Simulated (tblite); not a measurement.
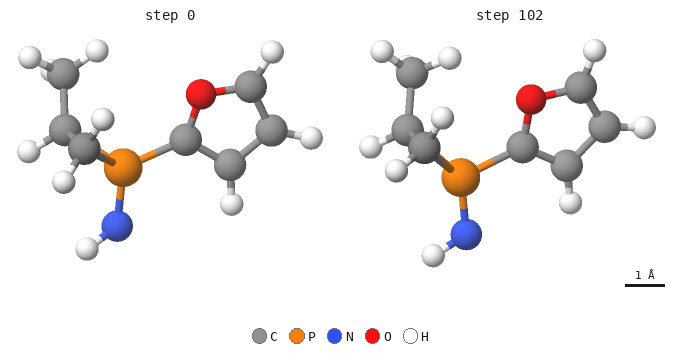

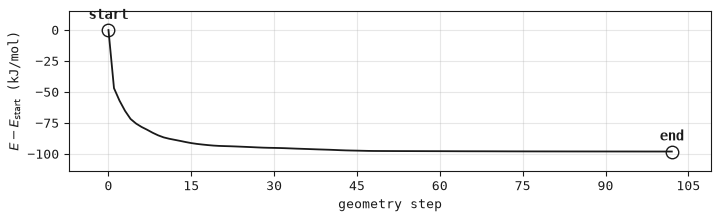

First and last geometry of a relaxation of C₇H₁₀NOP, with the history of the run. A ball-and-stick model, seen face on.

These are results of GFN2-xTB geometry optimisation, gas phase (tblite), not measurements. 

What do the curves and the structures tell?

It converged. The atom that moves furthest after the best rigid fit is an H atom (0.46 Å). By element the largest moves are H 0.46 Å, N 0.35 Å, O 0.30 Å, P 0.30 Å, C 0.26 Å. Some distances before and after: C–P 1.782 → 1.836 Å, C–H 1.139 → 1.091 Å, C–O 1.306 → 1.350 Å, C–C 1.525 → 1.565 Å. Among the angles between lasting bonds that change: C–P–N 116.6° → 133.0°, C–P–C 123.0° → 111.8°, N–P–C 118.2° → 108.0°. Among other motions, torsion angles change about N–P by about 20°. The energy falls by 98.0 kJ/mol in 102 geometry steps. The run took 0.72 s on 1 thread of Arm Neoverse V2, with other jobs on the host.

| step | E − E(0), kJ/mol |
| --- | --- |
| 0 | 0.00 |
| 1 | -46.93 |
| 2 | -56.99 |
| 3 | -65.22 |
| 4 | -71.75 |
| 5 | -75.48 |
| 6 | -78.22 |
| 7 | -80.46 |
| 8 | -82.89 |
| 9 | -84.99 |
| 10 | -86.63 |
| 15 | -91.23 |
| 20 | -93.49 |
| 25 | -94.32 |
| 29 | -95.03 |
| 34 | -95.70 |
| 39 | -96.46 |
| 44 | -97.23 |
| 49 | -97.61 |
| 54 | -97.69 |
| 58 | -97.73 |
| 63 | -97.80 |
| 68 | -97.85 |
| 73 | -97.91 |
| 78 | -97.95 |
| 83 | -97.97 |
| 87 | -97.99 |
| 92 | -98.00 |
| 97 | -98.02 |
| 102 | -98.04 |
